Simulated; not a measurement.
**Run report: CH11NOSi3, geometry relaxation (part 1 of 2)**

System: CH11NOSi3, SMILES NC(O)([SiH3])[SiH2][SiH3].
Method: RKS r2SCAN/STO-3G.

It belongs to a series of runs on one base structure; here: start relaxed. Figures and captions count atoms from 1; the log counts them from 0 in places.

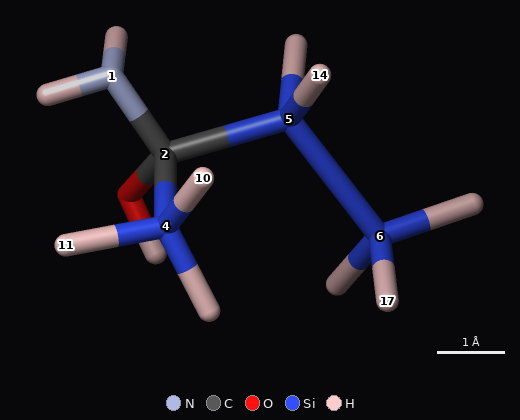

*The starting structure (stick view, seen at a tilt; atoms are numbered from 1 in the order of the input).*

Bond lengths as drawn: C–N 1.44 Å, C–O 1.45 Å, C–Si 1.92 to 1.97 Å, H–N 1.00 to 1.07 Å, H–O 0.96 Å, H–Si 1.44 to 1.55 Å and Si–Si 2.30 Å.

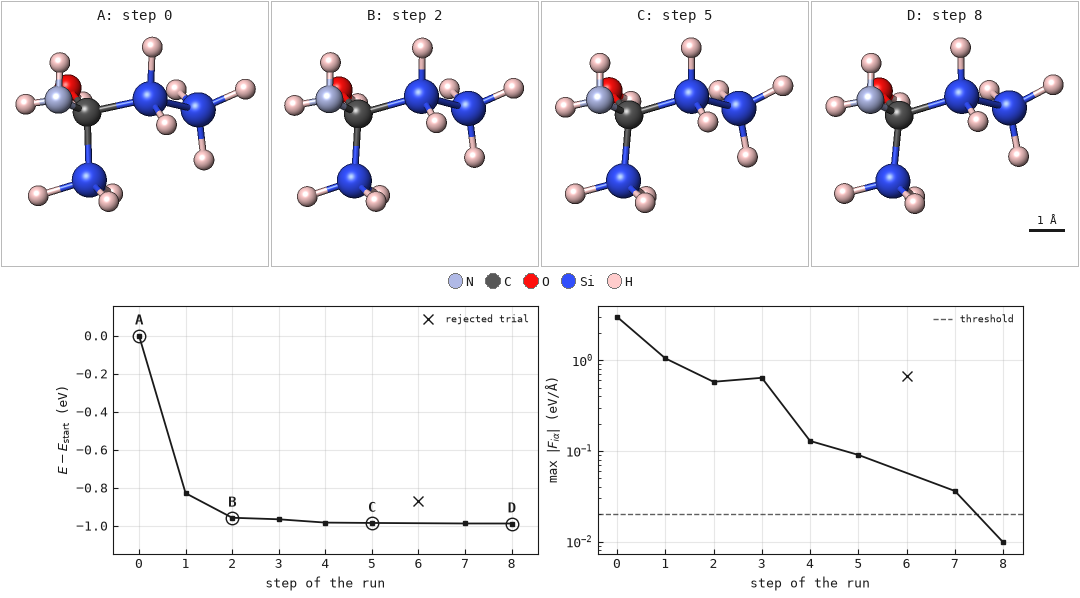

*Frames of the relaxation (ball-and-stick view, seen at a tilt) above the curves, on which the letters mark them (the first geometry is step 0 here and step 1 in the log).*

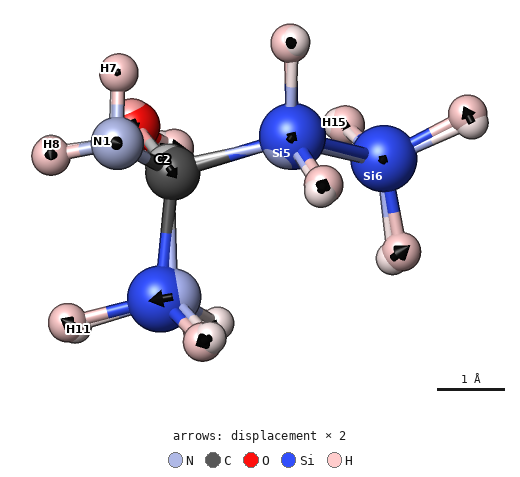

*Start (faint) and end (solid) with the displacements as black arrows, magnified 2 times (ball-and-stick view, seen at a tilt). The two geometries are laid on each other by the best rigid fit.*

H12 moves most after the best rigid fit: 0.25 Å. By element the largest moves are H 0.25 Å, Si 0.19 Å, N 0.11 Å, C 0.11 Å, O 0.10 Å. Distances before and after: Si4–H11 1.548 → 1.446 Å, N1–C2 1.437 → 1.523 Å, O3–H9 0.956 → 1.028 Å, N1–H8 0.997 → 1.064 Å. Among the angles that change: Si4–C2–Si5 100.6° → 112.8°, O3–C2–Si4 117.3° → 112.4°, H10–Si4–H12 113.4° → 108.7°. The energy falls by 0.988 eV in 8 geometry steps. The largest force component goes from 3 to 0.0098 eV/Å. The line search rejected the trial step at point 6 (counted from 0) and went back. (Atoms are counted from 1 in the order of the input.)

These pictures come from the run below.

The input
```yaml
crystal:
  periodic: [false, false, false]
  atoms:
    - { symbol: "N", position_ang: [-2.0199, -0.2468, 1.085] }
    - { symbol: C, position_ang: [-0.9599, -0.2161, 0.1148] }
    - { symbol: O, position_ang: [-1.6028, 0.0659, -1.1595] }
    - { symbol: Si, position_ang: [0.0469, -1.8974, 0.2644] }
    - { symbol: Si, position_ang: [0.3652, 1.0401, 0.6967] }
    - { symbol: Si, position_ang: [1.9962, 1.3474, -0.8982] }
    - { symbol: H, position_ang: [-2.5042, 0.708, 0.9938] }
    - { symbol: H, position_ang: [-2.7346, -0.8395, 0.7216] }
    - { symbol: H, position_ang: [-0.9301, -0.1177, -1.8135] }
    - { symbol: H, position_ang: [0.6428, -2.1005, 1.6066] }
    - { symbol: H, position_ang: [-0.9985, -3.0209, 0.0598] }
    - { symbol: H, position_ang: [1.0052, -1.9785, -0.802] }
    - { symbol: H, position_ang: [-0.3552, 2.3928, 0.9074] }
    - { symbol: H, position_ang: [0.9508, 0.6809, 2.0389] }
    - { symbol: H, position_ang: [1.3525, 1.4788, -2.225] }
    - { symbol: H, position_ang: [2.854, 2.5503, -0.588] }
    - { symbol: H, position_ang: [2.8727, 0.1528, -0.9625] }
basis:
  gaussian: { orbitals: STO-3G }
hamiltonian:
  xc: r2scan
relax:
  f_tol: 0.02
  max_steps: 40
```

Command:
```bash
dft run input.yaml --threads 1 --pin off --max-ram 2048MiB --backend cpu --events-out ev --progress --plain --runs-dir out
```

The program's output
```
The last accepted step is kept in [file] (removed where the run ends without a failure and the disk answers)
Engine: dft, aarch64-unknown-linux-gnu
Functional definition: r2SCAN
  parameter k0 = 0.174
  parameter k1 = 0.065
  parameter a1 = 4.9479
  exchange = r2scan_x(k0 = k0, k1 = k1, a1 = a1)
  correlation = r2scan_c
734 factors; integrals over basis functions are off by at most 1.1e-5 eV
mean field evaluation 1: about -28043.1294 eV, gradient 3.0e1 eV
mean field evaluation 2: about -28042.5398 eV, gradient 3.3e1 eV
mean field evaluation 4: about -28046.1031 eV, gradient 1.3e0 eV
mean field evaluation 8: about -28046.0009 eV, gradient 4.4e-2 eV
mean field -28046.00088324 eV, -1030.6715221969 hartree, gradient 7.1e-5 eV, S^2 0.000000; 0 other end points of the search recorded, 0 dependent functions left out
the calculation of the forces begins
reference -28046.00089175 eV, -1030.6715225098 hartree; 37, 37 occupied and 16, 16 virtual orbitals, 734 factors
relax step   1: F+E_penalty+E_count = -28046.00088324 eV  Δ(F+E_penalty+E_count) = +0.000e0 eV  max|allowed force component| = 3.025e0 eV/Å  Δτ_max = 0.0000 Å  (21 SCF iters, accepted)
these checks for a lower state are left out or cut short: starts, cluster_reference, orbital_swaps, neighbouring_geometries, increment
734 factors; integrals over basis functions are off by at most 1.4e-5 eV
mean field evaluation 16: about -28046.8291 eV, gradient 2.1e-1 eV
mean field -28046.82934192 eV, -1030.7019674919 hartree, gradient 7.1e-6 eV, S^2 0.000000; 0 other end points of the search recorded, 0 dependent functions left out
the calculation of the forces begins
reference -28046.82935041 eV, -1030.7019678038 hartree; 37, 37 occupied and 16, 16 virtual orbitals, 734 factors
relax step   2: F+E_penalty+E_count = -28046.82934192 eV  Δ(F+E_penalty+E_count) = -8.285e-1 eV  max|allowed force component| = 1.053e0 eV/Å  Δτ_max = 0.1938 Å  (24 SCF iters, accepted)
these checks for a lower state are left out or cut short: starts, cluster_reference, orbital_swaps, neighbouring_geometries, increment
734 factors; integrals over basis functions are off by at most 1.2e-5 eV
mean field -28046.95838778 eV, -1030.7067098397 hartree, gradient 2.6e-5 eV, S^2 0.000000; 0 other end points of the search recorded, 0 dependent functions left out
the calculation of the forces begins
reference -28046.95839624 eV, -1030.7067101508 hartree; 37, 37 occupied and 16, 16 virtual orbitals, 734 factors
relax step   3: F+E_penalty+E_count = -28046.95838778 eV  Δ(F+E_penalty+E_count) = -1.290e-1 eV  max|allowed force component| = 5.799e-1 eV/Å  Δτ_max = 0.0835 Å  (25 SCF iters, accepted)
these checks for a lower state are left out or cut short: starts, cluster_reference, orbital_swaps, neighbouring_geometries, increment
734 factors; integrals over basis functions are off by at most 1.4e-5 eV
mean field evaluation 32: about -28046.9665 eV, gradient 5.6e-4 eV
mean field -28046.96649618 eV, -1030.7070078179 hartree, gradient 9.5e-6 eV, S^2 0.000000; 0 other end points of the search recorded, 0 dependent functions left out
the calculation of the forces begins
reference -28046.96650464 eV, -1030.7070081286 hartree; 37, 37 occupied and 16, 16 virtual orbitals, 734 factors
relax step   4: F+E_penalty+E_count = -28046.96649618 eV  Δ(F+E_penalty+E_count) = -8.108e-3 eV  max|allowed force component| = 6.419e-1 eV/Å  Δτ_max = 0.1161 Å  (26 SCF iters, accepted)
these checks for a lower state are left out or cut short: starts, cluster_reference, orbital_swaps, neighbouring_geometries, increment
734 factors; integrals over basis functions are off by at most 1.3e-5 eV
mean field -28046.98391057 eV, -1030.7076477849 hartree, gradient 8.2e-6 eV, S^2 0.000000; 0 other end points of the search recorded, 0 dependent functions left out
the calculation of the forces begins
reference -28046.98391904 eV, -1030.7076480964 hartree; 37, 37 occupied and 16, 16 virtual orbitals, 734 factors
relax step   5: F+E_penalty+E_count = -28046.98391057 eV  Δ(F+E_penalty+E_count) = -1.741e-2 eV  max|allowed force component| = 1.290e-1 eV/Å  Δτ_max = 0.0359 Å  (27 SCF iters, accepted)
these checks for a lower state are left out or cut short: starts, cluster_reference, orbital_swaps, neighbouring_geometries, increment
734 factors; integrals over basis functions are off by at most 1.3e-5 eV
mean field -28046.98577130 eV, -1030.7077161655 hartree, gradient 8.4e-6 eV, S^2 0.000000; 0 other end points of the search recorded, 0 dependent functions left out
the calculation of the forces begins
reference -28046.98577977 eV, -1030.7077164768 hartree; 37, 37 occupied and 16, 16 virtual orbitals, 734 factors
relax step   6: F+E_penalty+E_count = -28046.98577130 eV  Δ(F+E_penalty+E_count) = -1.861e-3 eV  max|allowed force component| = 9.048e-2 eV/Å  Δτ_max = 0.0914 Å  (25 SCF iters, accepted)
these checks for a lower state are left out or cut short: starts, cluster_reference, orbital_swaps, neighbouring_geometries, increment
734 factors; integrals over basis functions are off by at most 1.4e-5 eV
mean field -28046.86842006 eV, -1030.7034035868 hartree, gradient 8.7e-6 eV, S^2 0.000000; 0 other end points of the search recorded, 0 dependent functions left out
the calculation of the forces begins
reference -28046.86842858 eV, -1030.7034039003 hartree; 37, 37 occupied and 16, 16 virtual orbitals, 734 factors
relax step   7: F+E_penalty+E_count = -28046.86842006 eV  Δ(F+E_penalty+E_count) = +1.174e-1 eV  max|allowed force component| = 6.656e-1 eV/Å  Δτ_max = 0.1556 Å  (26 SCF iters, rejected (line search))
these checks for a lower state are left out or cut short: starts, cluster_reference, orbital_swaps, neighbouring_geometries, increment
734 factors; integrals over basis functions are off by at most 1.3e-5 eV
mean field -28046.98850873 eV, -1030.7078167641 hartree, gradient 2.7e-5 eV, S^2 0.000000; 0 other end points of the search recorded, 0 dependent functions left out
the calculation of the forces begins
reference -28046.98851722 eV, -1030.7078170762 hartree; 37, 37 occupied and 16, 16 virtual orbitals, 734 factors
relax step   8: F+E_penalty+E_count = -28046.98850873 eV  Δ(F+E_penalty+E_count) = -2.737e-3 eV  max|allowed force component| = 3.619e-2 eV/Å  Δτ_max = 0.0399 Å  (24 SCF iters, accepted)
these checks for a lower state are left out or cut short: starts, cluster_reference, orbital_swaps, neighbouring_geometries, increment
734 factors; integrals over basis functions are off by at most 1.3e-5 eV
mean field evaluation 64: about -28046.9880 eV, gradient 3.1e-1 eV
mean field -28046.98870249 eV, -1030.7078238848 hartree, gradient 1.7e-5 eV, S^2 0.000000; 0 other end points of the search recorded, 0 dependent functions left out
the calculation of the forces begins
reference -28046.98871099 eV, -1030.7078241971 hartree; 37, 37 occupied and 16, 16 virtual orbitals, 734 factors
relax step   9: F+E_penalty+E_count = -28046.98870249 eV  Δ(F+E_penalty+E_count) = -1.938e-4 eV  max|allowed force component| = 9.826e-3 eV/Å  Δτ_max = 0.0139 Å  (21 SCF iters, accepted)
734 factors; integrals over basis functions are off by at most 1.3e-5 eV
mean field -28046.98870249 eV, -1030.7078238848 hartree, gradient 1.7e-5 eV, S^2 0.000000; 1 other end points of the search recorded, 0 dependent functions left out
the calculation of the forces begins
reference -28046.98871099 eV, -1030.7078241971 hartree; 37, 37 occupied and 16, 16 virtual orbitals, 734 factors
Total energy: -28046.98871099 eV, -1030.7078241971 hartree
Atom 0 at    -1.985500    -0.221463     1.187593 Å, force     0.004470    -0.001107     0.002598 eV/Å
Atom 1 at    -0.866890    -0.260785     0.154897 Å, force    -0.009826     0.002577    -0.005794 eV/Å
Atom 2 at    -1.523974     0.003973    -1.160166 Å, force     0.008709    -0.002531     0.001609 eV/Å
Atom 3 at    -0.099240    -2.017699     0.248017 Å, force     0.003024    -0.006770    -0.003757 eV/Å
Atom 4 at     0.375493     1.123949     0.662680 Å, force    -0.003961     0.004187     0.003480 eV/Å
Atom 5 at     1.995216     1.414539    -0.878962 Å, force     0.000985     0.000106    -0.001750 eV/Å
Atom 6 at    -2.464839     0.710577     1.007670 Å, force     0.001133     0.005643     0.002979 eV/Å
Atom 7 at    -2.712790    -0.894026     0.799861 Å, force    -0.001107    -0.002667     0.000336 eV/Å
Atom 8 at    -0.727905    -0.035009    -1.809751 Å, force     0.000973    -0.000889    -0.001692 eV/Å
Atom 9 at     0.591259    -2.210237     1.503533 Å, force     0.000926    -0.000534    -0.002227 eV/Å
Atom 10 at    -1.133519    -3.017536     0.101171 Å, force    -0.002293     0.002768     0.001820 eV/Å
Atom 11 at     0.851982    -2.167236    -0.832399 Å, force    -0.001183     0.000663     0.001753 eV/Å
Atom 12 at    -0.379442     2.348600     0.833316 Å, force    -0.000383    -0.000656    -0.000360 eV/Å
Atom 13 at     0.955928     0.779788     1.943875 Å, force    -0.000499    -0.000450    -0.000673 eV/Å
Atom 14 at     1.434488     1.504621    -2.209741 Å, force    -0.000439    -0.001166    -0.000371 eV/Å
Atom 15 at     2.742530     2.627750    -0.633665 Å, force    -0.000694    -0.000017     0.000587 eV/Å
Atom 16 at     2.928304     0.309794    -0.877630 Å, force     0.000166     0.000841     0.001465 eV/Å
Dipole moment:     0.139233     0.021388    -0.215334 e Å
```

Run time: the r2SCAN/STO-3G relaxation behind this (17 atoms in its input) took 79 s of wall time on one thread (processor not recorded). The program was a development build.
